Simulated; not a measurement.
# Na2MoS4: complex band structure, part 2 of 3

Wanted: the relaxed cell of Na2MoS4, its band edges and its decay constants. It is built by putting Na for Cu, Mo for W in the Cu2WS4 structure of space group I-42m, with the volume rescaled by atomic radii. The parent structure comes from the Materials Project.

PBEsol DFT, plane waves, PAW files (the session's first sound run).

So far. Step 2 (Cell and atoms at rest): The largest force component on a free atom ends at 0.0015 eV/Å.

The structure was built from a prototype and need not be the compound's stable phase.

## (3) Band edges

The energy window and the wavevectors of the next steps follow from the band edges, so these are searched first, off the mesh as well.

Input file input.yaml:

```yaml
crystal:
  lattice:
    - [-3.4633912431, 3.4633912431, 3.6655443868]
    - [3.4633912431, -3.4633912431, 3.6655443868]
    - [3.4633912431, 3.4633912431, -3.6655443868]
  atoms:
    - { symbol: Na, position: [0.5, 0.0, 0.5] }
    - { symbol: Na, position: [0.0, 0.5, 0.5] }
    - { symbol: Mo, position: [0.0, 0.0, 0.0] }
    - { symbol: S, position: [0.9935068631, 0.3566293422, 0.0] }
    - { symbol: S, position: [0.3566293422, 0.9935068631, 0.0] }
    - { symbol: S, position: [0.0064931369, 0.0064931369, 0.363122479] }
    - { symbol: S, position: [0.6433706578, 0.6433706578, 0.636877521] }
kpoints:
  mp_grid: { grid: [6, 6, 6] }
  band_path: { path: [VBM, CBM], npoints: 30 }
scf:
  occupations: { method: fixed }
hamiltonian:
  xc: pbesol
output:
  eigenvalues: true
  write_potential: true
  write_density: true
  volumetric_format: npy
```

On the command line:

```console
$ dft run input.yaml --threads 2 --pin off --max-ram 4096MiB --backend cpu --events-out ev --progress --plain --runs-dir out
```

Numbers of over 12 decimals in the logs are rounded to 6 here.

The log of the run:

```text
[...]
Crystal: 7 atoms, lattice volume = 175.874 Å³
Basis set: ecut = 420 eV, 3481 PW (Γ)
Bands: 35, of which v1, the nominal top of the filled ones, is band 28 counted from 1 (27 counted from 0)
Symmetry: 8 space group operations
[...]
k-points: 30 of 216 (time reversal used)
[...]
SCF iter   1: F=—  HF=-11394.016114 eV  |F-HF|=—  |Δ(HF+E_count)|=         —  Δρ=4.43e-3  dr2=6.31e-2  ethr=1.77e-3  ⟨swp⟩=4.0  Hψ=3563  notcnv=0  defer=149
[...]
SCF iter   8: F=-11394.005634 eV  HF=-11394.005634 eV  |F-HF|=4.35e-9  |Δ(HF+E_count)|=   7.90e-8  Δρ=1.92e-6  dr2=1.29e-8  ethr=1.79e-10  ⟨swp⟩=9.3  Hψ=3790  notcnv=0
SCF 1 converged in 8 iterations: F = -11394.005634 eV  dr2 = 1.29e-8
[...]
NSCF: frozen V_eff on 30 k-points
[...]
SCF converged after 8 iterations
Free energy (F): -11394.005634 eV
[...]
Internal energy: -11394.005634 eV  (E = F + TS)
E sigma→0 (E₀):  -11394.005634 eV
Fermi energy:    3.481064 eV
[...]
--- Band table (eV; the first three rows and the last of 30) ---
  k-point 0: bands = [... 24 lower, 1.3904, 1.6407, 2.1168, 2.1168, 5.7789, 5.9496, 6.1326, 6.4340, ... 3 higher]
  k-point 1: bands = [... 24 lower, 1.8035, 1.8931, 2.2148, 2.3907, 5.6379, 5.8143, 6.1617, 6.2911, ... 3 higher]
  k-point 2: bands = [... 24 lower, 2.1416, 2.3214, 2.4293, 2.8969, 5.3348, 5.4924, 6.1433, 6.2650, ... 3 higher]
  k-point 29: bands = [... 24 lower, 2.6192, 3.3489, 3.4811, 3.4811, 4.2920, 4.6367, 6.7401, 6.7401, ... 3 higher]
```

The job ended after 8.8 s (2 threads of Intel Xeon 6975P-C (Granite Rapids), shared host; peak memory 0.52 GiB; 17 s of CPU time).

Numbers from this step:

| Quantity | Value |
| --- | --- |
| free energy | -11394.0056 eV |
| Fermi energy | 3.481 eV |
| gap on the k-mesh | 0.8109 eV |
| gap on path | 0.8109 eV, by band count; negative where bands overlap |
| direct gap on path | 0.8109 eV |
| edge places on path | 0, 0 1/A along the path |

Levels at VBM (eV): -3.87, -3.55, -3.54, -3.54, -3.45, -3.18, -1.15, -1.15, -0.86, -0.13, 0.00, 0.00, 0.81, 1.16, 3.26, 3.26, 3.38, 6.18, 6.99.

The searched edges give 0.811 eV, as on the mesh.

## (4) Decaying states in the gap

This step: PBEsol DFT, plane waves, PAW files; complex bands by layer matching along the plane's normal.

The same crystal is laid in a cell whose first two vectors span the (001) plane (indices of the standard conventional cell, whose axes can be ordered otherwise than in the bulk input). At fixed energy and wavevector in the plane the solver finds all kz, real and complex. A few wavevectors are listed, (0, 0) and (0.5, 0) in units of the plane's reciprocal vectors; the slowest state needn't be among them.

Input file input.yaml:

```yaml
crystal:
  lattice:
    - [6.926782486, 0.0, 0.0]
    - [0.0, 6.926782486, 0.0]
    - [3.463391243, 3.463391243, 3.665544387]
  atoms:
    - { symbol: Na, position: [0.0, 0.5, 0.0] }
    - { symbol: Na, position: [0.5, 0.0, 0.0] }
    - { symbol: Mo, position: [0.0, 0.0, 0.0] }
    - { symbol: S, position: [0.0064931369, 0.6433706578, 0.3501362053] }
    - { symbol: S, position: [0.6433706578, 0.0064931369, 0.3501362053] }
    - { symbol: S, position: [0.3566293422, 0.3566293422, 0.6498637947] }
    - { symbol: S, position: [0.9935068631, 0.9935068631, 0.6498637947] }
kpoints:
  mp_grid: { grid: [6, 6, 6] }
scf:
  occupations: { method: fixed }
hamiltonian:
  xc: pbesol
output:
  eigenvalues: true
  transmission:
    leads: [[0, 0]]
    kpoints: [[0.0, 0.0], [0.5, 0.0]]
    e_range: [-1.0, 1.81]
    de: 0.06
```

The log of the run:

```text
[...]
Crystal: 7 atoms, lattice volume = 175.874 Å³
Basis set: ecut = 420 eV, 3481 PW (Γ)
Bands: 35, of which v1, the nominal top of the filled ones, is band 28 counted from 1 (27 counted from 0)
Symmetry: 8 space group operations
[...]
k-points: 30 of 216 (time reversal used)
[...]
SCF iter   1: F=—  HF=-11394.016112 eV  |F-HF|=—  |Δ(HF+E_count)|=         —  Δρ=4.43e-3  dr2=6.31e-2  ethr=1.77e-3  ⟨swp⟩=4.0  Hψ=3562  notcnv=0  defer=150
[...]
SCF iter   8: F=-11394.005626 eV  HF=-11394.005626 eV  |F-HF|=4.37e-9  |Δ(HF+E_count)|=   7.90e-8  Δρ=1.91e-6  dr2=1.28e-8  ethr=1.79e-10  ⟨swp⟩=9.4  Hψ=3852  notcnv=0
SCF 1 converged in 8 iterations: F = -11394.005626 eV  dr2 = 1.28e-8
[...]
transmission: 6 of 12 steps passed
transmission: 12 of 12 steps passed
SCF converged after 8 iterations
Free energy (F): -11394.005626 eV
[...]
Internal energy: -11394.005626 eV  (E = F + TS)
E sigma→0 (E₀):  -11394.005626 eV
Fermi energy:    3.481065 eV
[...]
--- Band table (eV; the first three rows and the last of 30) ---
  k-point 0: bands = [... 24 lower, 1.3904, 1.6407, 2.1168, 2.1168, 5.7789, 5.9496, 6.1326, 6.4340, ... 3 higher]
  k-point 1: bands = [... 24 lower, 2.0225, 2.0932, 2.4564, 2.4564, 5.4579, 5.4833, 6.1583, 6.5199, ... 3 higher]
  k-point 2: bands = [... 24 lower, 2.4658, 2.8365, 3.1405, 3.1405, 4.8076, 4.8859, 6.5345, 6.6783, ... 3 higher]
  k-point 29: bands = [... 24 lower, 2.1124, 2.5630, 2.6398, 2.9612, 5.2197, 5.4104, 6.0454, 6.2849, ... 3 higher]
--- Transmission ---
  basis      : 421 plane waves across, 6 finite elements along
  points     : 2, as listed
  energies   : 47 from -1.000000 to 1.760000 eV about the Fermi level, 0.060000 eV apart; the leads are filled to 0.405456 eV, and channels, transmission and decay are at 0.380000 eV
  crystal 0  : S4Na2Mo1, at the sites [0, 0], period 3.6655 Å: whole cells are its period
    offset         : up to 0.0000 Å between an atom of the period and one for which it stands
    channels       : 0.000000e0 a spin
    conductance    : none, the energies end too early or step too widely for 300 K: set another output.transmission.e_range or a lower de, or, where they end at an eighth of basis.ecutwfc, a higher one
    slowest decay  : 0.1521 /Å at (0.0000, 0.0000)
```

Elapsed: 76 s, on 2 threads; peak memory 1.4 GiB.

Numbers from this step:

| Property | Result |
| --- | --- |
| level to which the leads are filled | 0.4055 eV from the Fermi level |
| decay constant at the filling level, zone centre | 0.1521 Å⁻¹ |
| decay constant at the filling level, slowest listed point | 0.1521 Å⁻¹ |

K parallel (0, 0); values up to 1.5 1/Å, a degenerate pair printed once or twice; energies at which all values exceed this have no row. Im kz of the slowest decaying states against energy, zero at the highest filled level on the SCF mesh:

| energy (eV) | decay 1 (Å⁻¹) | decay 2 (Å⁻¹) | decay 3 (Å⁻¹) | decay 4 (Å⁻¹) |
| --- | --- | --- | --- | --- |
| -1.0000 | 0.216 | 0.485 | 0.769 | 0.853 |
| -0.7600 | 0.221 | 0.332 | 0.470 | 0.803 |
| -0.5200 | 0.376 | 0.402 | 0.462 | 0.789 |
| -0.2200 | 0.455 | 0.455 | 0.461 | 0.769 |
| 0.0200 | 0.0659 | 0.113 | 0.450 | 0.468 |
| 0.2600 | 0.151 | 0.231 | 0.444 | 0.449 |
| 0.5000 | 0.143 | 0.313 | 0.404 | 0.436 |
| 0.7400 | 0.0805 | 0.335 | 0.372 | 0.426 |
| 0.9800 | 0.225 | 0.414 | 0.420 | 0.558 |
| 1.2200 | 0.399 | 0.462 | 0.561 | 0.807 |
| 1.5200 | 0.377 | 0.513 | 0.555 | 0.783 |
| 1.7600 | 0.356 | 0.549 | 0.764 | 0.766 |

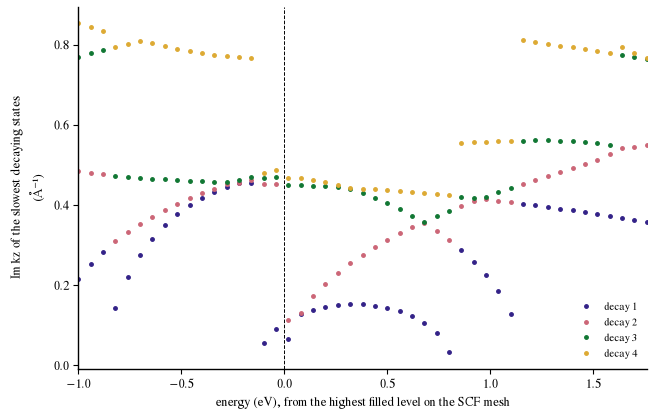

Im kz of the slowest decaying states against energy.

K parallel (0, 0). Re kz of states that move upwards against energy, zero at the highest filled level on the SCF mesh:

| energy (eV) | channel 1 (Å⁻¹) | channel 2 (Å⁻¹) | channel 3 (Å⁻¹) | channel 4 (Å⁻¹) |
| --- | --- | --- | --- | --- |
| -1.0000 | 0.297 | 0.297 | 0.436 | 0.587 |
| -0.7600 | 0.397 | 0.397 | 0.527 | - |
| -0.5200 | 0.494 | 0.494 | 0.620 | - |
| -0.2200 | 0.631 | 0.631 | 0.759 | - |
| 0.0200 | - | - | - | - |
| 0.2600 | - | - | - | - |
| 0.5000 | - | - | - | - |
| 0.7400 | - | - | - | - |
| 0.9800 | -0.716 | - | - | - |
| 1.2200 | -0.716 | -0.613 | - | - |
| 1.5200 | -0.505 | -0.496 | - | - |
| 1.7600 | -0.398 | -0.385 | - | - |

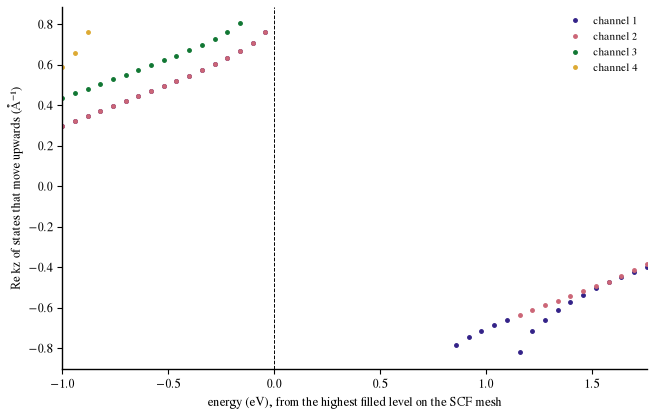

Re kz of states that move upwards against energy.

K parallel (0.5, 0); values up to 1.5 1/Å, a degenerate pair printed once or twice; energies at which all values exceed this have no row. Table of Im kz of the slowest decaying states by energy, zero at the highest filled level on the SCF mesh:

| energy (eV) | decay 1 (Å⁻¹) | decay 2 (Å⁻¹) | decay 3 (Å⁻¹) | decay 4 (Å⁻¹) |
| --- | --- | --- | --- | --- |
| -1.0000 | 0.232 | 0.532 | 0.845 | 1.28 |
| -0.7600 | 0.0327 | 0.260 | 0.526 | 0.819 |
| -0.5200 | 0.260 | 0.305 | 0.494 | 0.586 |
| -0.2200 | 0.178 | 0.360 | 0.427 | 0.566 |
| 0.0200 | 0.262 | 0.381 | 0.465 | 0.578 |
| 0.2600 | 0.301 | 0.387 | 0.485 | 0.584 |
| 0.5000 | 0.315 | 0.383 | 0.494 | 0.585 |
| 0.7400 | 0.312 | 0.370 | 0.494 | 0.584 |
| 0.9800 | 0.290 | 0.345 | 0.486 | 0.579 |
| 1.2200 | 0.239 | 0.301 | 0.472 | 0.571 |
| 1.5200 | 0.447 | 0.552 | 0.947 | 0.970 |
| 1.7600 | 0.178 | 0.427 | 0.525 | 0.933 |

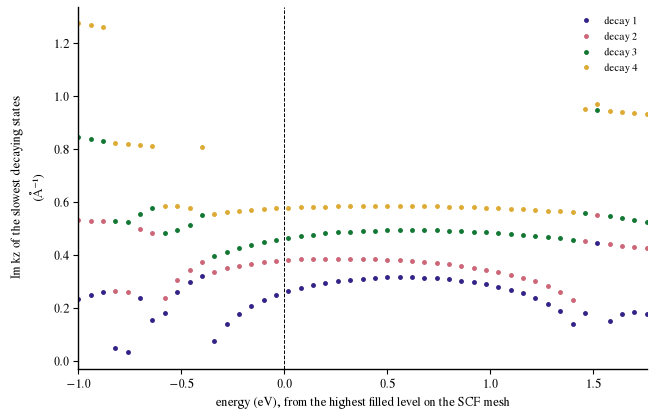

Im kz of the slowest decaying states, plotted against energy.

At the listed wavevectors the last open channel is at -0.04 eV and the next at +0.86 eV on the grid. At +0.38 eV, the grid energy nearest the filling level (the middle of the gap on the SCF mesh), the slowest state at the listed wavevectors decays with κ = 0.152 Å⁻¹, its amplitude falling by e over 6.6 Å. Through 1 nm of this crystal that state's transmission falls by exp(−2 × 0.152 Å⁻¹ × 10 Å) = 0.048.

## (5) Band edges at another level

This step: LDA DFT, plane waves, PAW files.

The edges again with LDA, at the same atoms.

Input file input.yaml:

```yaml
crystal:
  lattice:
    - [-3.4633912431, 3.4633912431, 3.6655443868]
    - [3.4633912431, -3.4633912431, 3.6655443868]
    - [3.4633912431, 3.4633912431, -3.6655443868]
  atoms:
    - { symbol: Na, position: [0.5, 0.0, 0.5] }
    - { symbol: Na, position: [0.0, 0.5, 0.5] }
    - { symbol: Mo, position: [0.0, 0.0, 0.0] }
    - { symbol: S, position: [0.9935068631, 0.3566293422, 0.0] }
    - { symbol: S, position: [0.3566293422, 0.9935068631, 0.0] }
    - { symbol: S, position: [0.0064931369, 0.0064931369, 0.363122479] }
    - { symbol: S, position: [0.6433706578, 0.6433706578, 0.636877521] }
kpoints:
  mp_grid: { grid: [6, 6, 6] }
  band_path: { path: [VBM, CBM], npoints: 30 }
scf:
  occupations: { method: fixed }
hamiltonian:
  xc: lda
output:
  eigenvalues: true
```

The log of the run:

```text
[...]
Crystal: 7 atoms, lattice volume = 175.874 Å³
Basis set: ecut = 420 eV, 3481 PW (Γ)
Bands: 35, of which v1, the nominal top of the filled ones, is band 28 counted from 1 (27 counted from 0)
Symmetry: 8 space group operations
[...]
k-points: 30 of 216 (time reversal used)
[...]
SCF iter   1: F=—  HF=-11259.281539 eV  |F-HF|=—  |Δ(HF+E_count)|=         —  Δρ=6.83e-3  dr2=9.88e-2  ethr=1.77e-3  ⟨swp⟩=4.0  Hψ=3555  notcnv=0  defer=148
[...]
SCF iter   8: F=-11259.259430 eV  HF=-11259.259430 eV  |F-HF|=1.90e-8  |Δ(HF+E_count)|=   2.83e-7  Δρ=2.87e-6  dr2=4.92e-8  ethr=1.79e-10  ⟨swp⟩=9.4  Hψ=3804  notcnv=0
SCF 1 converged in 8 iterations: F = -11259.259430 eV  dr2 = 4.92e-8
[...]
SCF converged after 8 iterations
Free energy (F): -11259.259430 eV
[...]
Internal energy: -11259.259430 eV  (E = F + TS)
E sigma→0 (E₀):  -11259.259430 eV
Fermi energy:    3.329460 eV
[...]
--- Band table (eV; the first three rows and the last of 30) ---
  k-point 0: bands = [... 24 lower, 1.2184, 1.4632, 1.9415, 1.9415, 5.5978, 5.7764, 5.9377, 6.2399, ... 3 higher]
  k-point 1: bands = [... 24 lower, 1.6392, 1.7193, 2.0409, 2.2205, 5.4577, 5.6375, 5.9471, 6.0781, ... 3 higher]
  k-point 2: bands = [... 24 lower, 1.9769, 2.1522, 2.2597, 2.7359, 5.1515, 5.3056, 5.9448, 6.0532, ... 3 higher]
  k-point 29: bands = [... 24 lower, 2.4631, 3.1935, 3.3295, 3.3295, 4.0823, 4.4229, 6.5442, 6.5442, ... 3 higher]
```

Wall time 9.8 s (2 threads); peak memory 0.48 GiB.

This step gave:

- free energy: -11259.2594 eV
- Fermi energy: 3.329 eV
- gap on the k-mesh: 0.7528 eV
- gap on path: 0.7528 eV, by band count; negative where bands overlap
- direct gap on path: 0.7528 eV

Levels at VBM (eV): -3.91, -3.57, -3.56, -3.56, -3.48, -3.20, -1.15, -1.15, -0.87, -0.14, 0.00, 0.00, 0.75, 1.09, 3.21, 3.21, 3.34, 6.03, 6.82.

The searched edges give 0.753 eV, as on the mesh.

Between step 3 and this run (LDA) the value for the gap on path moves from 0.811 eV to 0.753 eV.

[end of part 2 of 3]

[Logs are printed without paths, hosts, clocks, repeated set-up lines and the standing remarks that a program may print on its own settings, such as how far it seeks lower states.]

[Hosts, paths, dates, database ids (printed as entryN), source tags and the programs' standing remarks are cut or masked in the printed files.]
